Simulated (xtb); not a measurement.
# CH5FSSi2 (SMILES F[Si]1([SiH3])CS1): levels of theory compared

Aim: a comparison of 3 runs (GFN2-xTB, GFN0-xTB, GFN1-xTB) of CH5FSSi2. 

The results are computed with xtb 6.7.1.

4 further runs of the same task are left out: 1 that didn't finish, 3 set aside as unsound or not needed.

## 1. The structure to begin with

CH5FSSi2 has 10 atoms, charge 0, and is taken as a singlet. As SMILES, `F[Si]1([SiH3])CS1`. The shape was relaxed beforehand at GFN2-xTB.

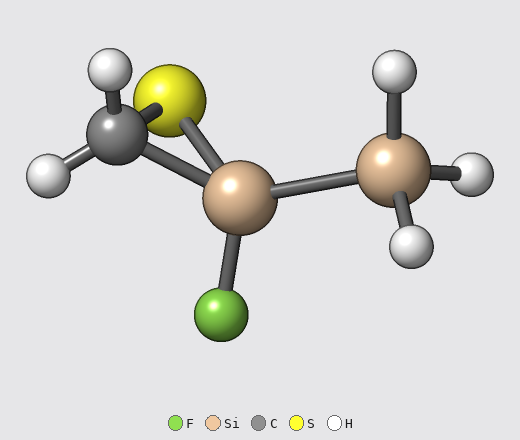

The structure, seen from a chosen angle (fluorine green, silicon light orange, carbon grey, sulfur yellow, hydrogen white).

## 2. Energy and forces at GFN2-xTB (run 1)

The input, struc.xyz:

```xyz
10
start
F     -2.127990     0.221880     0.406170
Si    -0.594850     0.128730    -0.120050
Si     0.516250    -1.692600     0.713600
C      0.004750     1.841800    -0.583780
S     -0.382810     0.864240    -2.121040
H      0.219820    -1.796640     2.142720
H      1.955490    -1.509480     0.535050
H      0.087770    -2.914720     0.035070
H     -0.646030     2.698850    -0.473620
H      1.050500     2.106750    -0.531420
```

Run with:

```bash
$ xtb struc.xyz --json --chrg 0 --grad --gfn 2 | tee xtb.out
```

Log:

```text
* xtb version 6.7.1
[...]
          :  # basis functions                  43          :
[...]
          :  # electrons                        30          :
[...]
          :  Hamiltonian                  GFN2-xTB          :
[...]
          :  net charge                          0          :
          :  unpaired electrons                  0          :
[...]
   *** convergence criteria satisfied after 14 iterations ***
[...]
         ::                     SUMMARY                     ::
         :::::::::::::::::::::::::::::::::::::::::::::::::::::
         :: total energy             -16.158158183271 Eh    ::
         :: gradient norm              0.000493038288 Eh/a0 ::
         :: HOMO-LUMO gap              3.114226712807 eV    ::
         ::.................................................::
         :: SCC energy               -16.268744836252 Eh    ::
         :: -> isotropic ES            0.041777774777 Eh    ::
         :: -> anisotropic ES          0.000267579932 Eh    ::
         :: -> anisotropic XC          0.005941486253 Eh    ::
         :: -> dispersion             -0.007186696899 Eh    ::
         :: repulsion energy           0.110586652981 Eh    ::
         :: add. restraining           0.000000000000 Eh    ::
         :: total charge               0.000000000000 e     ::
         :::::::::::::::::::::::::::::::::::::::::::::::::::::
[...]
        15        2.0000           -0.3619966              -9.8504 (HOMO)
        16                         -0.2475509              -6.7362 (LUMO)
[...]
     #   Z          covCN         q      C6AA      α(0)
     1   9          0.705    -0.262    11.912     4.075
     2  14          3.407     0.497   106.235    20.256
     3  14          3.705     0.397    99.724    19.124
     4   6          3.693    -0.106    22.723     6.820
     5  16          1.840    -0.339   155.868    21.013
     6   1          0.918    -0.098     5.493     3.666
     7   1          0.919    -0.090     5.217     3.572
     8   1          0.919    -0.080     4.901     3.462
     9   1          0.925     0.049     2.329     2.386
    10   1          0.926     0.033     2.551     2.498
[...]
     #   Z sym  total        # sym  WBO       # sym  WBO       # sym  WBO
 ---------------------------------------------------------------------------
     1   9      1.212 --     2      1.105
     2  14      3.831 --     1      1.105     5      0.995     4      0.887
                             3      0.760
     3  14      3.625 --     7      0.904     6      0.903     8      0.903
                             2      0.760
     4   6      3.941 --    10      0.989     5      0.987     9      0.979
                             2      0.887
     5  16      2.110 --     2      0.995     4      0.987
     6   1      0.990 --     3      0.903
     7   1      0.992 --     3      0.904
     8   1      0.993 --     3      0.903
     9   1      0.997 --     4      0.979
    10   1      0.999 --     4      0.989
[...]
molecular dipole:
                 x           y           z       tot (Debye)
 q only:        0.747      -0.775       1.129
   full:        0.780      -0.692       1.368       4.372
molecular quadrupole (traceless):
[...]
          | TOTAL ENERGY              -16.158158183271 Eh   |
          | GRADIENT NORM               0.000493038288 Eh/α |
          | HOMO-LUMO GAP               3.114226712807 eV   |
           -------------------------------------------------
[...]
```

Standard error:

```text
normal termination of xtb
```

Run time: 0.03 s. Hardware: 1 thread of Arm Neoverse V1, shared host.

## 3. Energy and gradient at GFN0-xTB (run 2)

The input, start.xyz:

```xyz
10
CH5FSSi2
F     -2.12799     0.22188     0.40617
Si    -0.59485     0.12873    -0.12005
Si     0.51625    -1.69260     0.71360
C      0.00475     1.84180    -0.58378
S     -0.38281     0.86424    -2.12104
H      0.21982    -1.79664     2.14272
H      1.95549    -1.50948     0.53505
H      0.08777    -2.91472     0.03507
H     -0.64603     2.69885    -0.47362
H      1.05050     2.10675    -0.53142
```

Run with:

```bash
$ xtb start.xyz --grad --gfn 0 | tee out.txt
```

Log:

```text
* xtb version 6.7.1
[...]
          :  # basis functions                  48          :
[...]
          :  # electrons                        30          :
[...]
 Zeroth order Hamiltonian       ...        0 min,  0.000 sec ( 15.267%)
[...]
         ::                     SUMMARY                     ::
         :::::::::::::::::::::::::::::::::::::::::::::::::::::
         :: total energy             -15.650122914632 Eh    ::
         :: gradient norm              0.019776524171 Eh/a0 ::
         :: HOMO-LUMO gap              3.334107669551 eV    ::
         ::.................................................::
         :: H0 energy                -15.685529647216 Eh    ::
         :: repulsion energy           0.137347142554 Eh    ::
         :: electrostat energy        -0.099048092576 Eh    ::
         :: -> Gsolv                   0.000000000000 Eh    ::
         ::    -> Gsasa                0.000000000000 Eh    ::
         ::    -> Gshift               0.000000000000 Eh    ::
         :: dispersion energy         -0.002892317394 Eh    ::
         :: short-range corr.         -0.000000000000 Eh    ::
         :: add. restraining           0.000000000000 Eh    ::
         :: total charge               0.000000000000 e     ::
         :::::::::::::::::::::::::::::::::::::::::::::::::::::
[...]
        15        2.0000           -0.3952345             -10.7549 (HOMO)
        16                         -0.2727083              -7.4208 (LUMO)
[...]
     #   Z          covCN         q      C6AA      α(0)
     1   9          0.705    -0.299    12.372     4.053
     2  14          3.407     0.463   146.129    22.929
     3  14          3.705     0.377   141.641    21.997
     4   6          3.693    -0.439    34.067     8.447
     5  16          1.840    -0.091   142.258    20.110
     6   1          0.918    -0.100     5.581     3.695
     7   1          0.919    -0.109     5.889     3.795
     8   1          0.919    -0.103     5.684     3.729
     9   1          0.925     0.164     1.301     1.783
    10   1          0.926     0.139     1.471     1.896
[...]
     #   Z sym  total        # sym  WBO       # sym  WBO       # sym  WBO
 ---------------------------------------------------------------------------
     1   9      1.094 --     2      1.027
     2  14      3.985 --     1      1.027     5      0.967     3      0.930
                             4      0.911
     3  14      3.651 --     2      0.930     7      0.869     8      0.866
                             6      0.865
     4   6      3.869 --     5      0.972    10      0.964     9      0.960
                             2      0.911
     5  16      2.031 --     4      0.972     2      0.967
     6   1      0.910 --     3      0.865
     7   1      0.911 --     3      0.869
     8   1      0.911 --     3      0.866
     9   1      0.990 --     4      0.960
    10   1      0.992 --     4      0.964
[...]
          | TOTAL ENERGY              -15.650122914632 Eh   |
          | GRADIENT NORM               0.019776524171 Eh/α |
          | HOMO-LUMO GAP               3.334107669551 eV   |
           -------------------------------------------------
[...]
```

Standard error:

```text
normal termination of xtb
```

Wall time 0.026 s (1 thread of Arm Neoverse V1, shared host).

## 4. Energy and gradient at GFN1-xTB (run 3)

The input, .CHRG:

```
0
```

The input, .UHF:

```
0
```

The input, start.xyz:

```xyz
10

F     -2.12799000     0.22188000     0.40617000
Si    -0.59485000     0.12873000    -0.12005000
Si     0.51625000    -1.69260000     0.71360000
C      0.00475000     1.84180000    -0.58378000
S     -0.38281000     0.86424000    -2.12104000
H      0.21982000    -1.79664000     2.14272000
H      1.95549000    -1.50948000     0.53505000
H      0.08777000    -2.91472000     0.03507000
H     -0.64603000     2.69885000    -0.47362000
H      1.05050000     2.10675000    -0.53142000
```

Run with:

```bash
$ xtb start.xyz --gfn 1 --json --grad | tee start.out
```

Log:

```text
* xtb version 6.7.1
[...]
          :  # basis functions                  48          :
[...]
          :  # electrons                        30          :
[...]
          :  Hamiltonian                  GFN1-xTB          :
[...]
          :  net charge                          0          :
          :  unpaired electrons                  0          :
[...]
   *** convergence criteria satisfied after 10 iterations ***
[...]
         ::                     SUMMARY                     ::
         :::::::::::::::::::::::::::::::::::::::::::::::::::::
         :: total energy             -17.425984291652 Eh    ::
         :: gradient norm              0.041910663555 Eh/a0 ::
         :: HOMO-LUMO gap              3.558585107338 eV    ::
         ::.................................................::
         :: SCC energy               -17.536117204519 Eh    ::
         :: -> electrostatic           0.021847154532 Eh    ::
         :: repulsion energy           0.114129792498 Eh    ::
         :: dispersion energy         -0.003996879631 Eh    ::
         :: halogen bond corr.         0.000000000000 Eh    ::
         :: add. restraining           0.000000000000 Eh    ::
         :: total charge               0.000000000000 e     ::
         :::::::::::::::::::::::::::::::::::::::::::::::::::::
[...]
        15        2.0000           -0.3986411             -10.8476 (HOMO)
        16                         -0.2678655              -7.2890 (LUMO)
[...]
     #   Z sym  total        # sym  WBO       # sym  WBO       # sym  WBO
 ---------------------------------------------------------------------------
     1   9      1.301 --     2      1.215
     2  14      4.614 --     5      1.267     1      1.215     4      1.009
                             3      0.956
     3  14      3.912 --     2      0.956     7      0.916     6      0.913
                             8      0.911     5      0.101
     4   6      3.919 --     2      1.009    10      0.970     9      0.958
                             5      0.882
     5  16      2.314 --     2      1.267     4      0.882     3      0.101
     6   1      0.988 --     3      0.913
     7   1      0.989 --     3      0.916
     8   1      0.989 --     3      0.911
     9   1      1.010 --     4      0.958
    10   1      1.014 --     4      0.970
[...]
          | TOTAL ENERGY              -17.425984291652 Eh   |
          | GRADIENT NORM               0.041910663555 Eh/α |
          | HOMO-LUMO GAP               3.558585107338 eV   |
           -------------------------------------------------
[...]
```

Standard error:

```text
normal termination of xtb
```

Wall time 0.03 s (1 thread of Arm Neoverse V1, shared host).

## 5. The series

```csv
run,level,energy (Eh),dipole moment (D),HOMO energy (eV),LUMO energy (eV),wall time
1,GFN2-xTB,-16.158158,4.37,-9.85,-6.74,0.03 s
2,GFN0-xTB,-15.650123,4.90,-10.75,-7.42,0.026 s
3,GFN1-xTB,-17.425984,2.74,-10.85,-7.29,0.03 s
```

## 6. Outcome

| quantity | value |
| --- | --- |
| run 3: total energy | -17.42598 Eh |
| run 3: dipole moment | 2.74 D |
| run 3: HOMO energy | -10.85 eV |
| run 3: LUMO energy | -7.29 eV |
| run 3: HOMO–LUMO gap | 3.56 eV |
| run 3: dispersion energy | -10.49 kJ/mol |
| run 3: largest force on an atom | 1.604 eV/Å |

The dipole moment (its size) runs from 2.74 D (GFN1-xTB) to 4.90 D (GFN0-xTB). The HOMO–LUMO gap runs from 3.11 eV (GFN2-xTB) to 3.56 eV (GFN1-xTB). Force-field and semi-empirical energies have zeros of their own, so their totals don't compare. All runs together took 0.086 s, the longest 0.03 s.
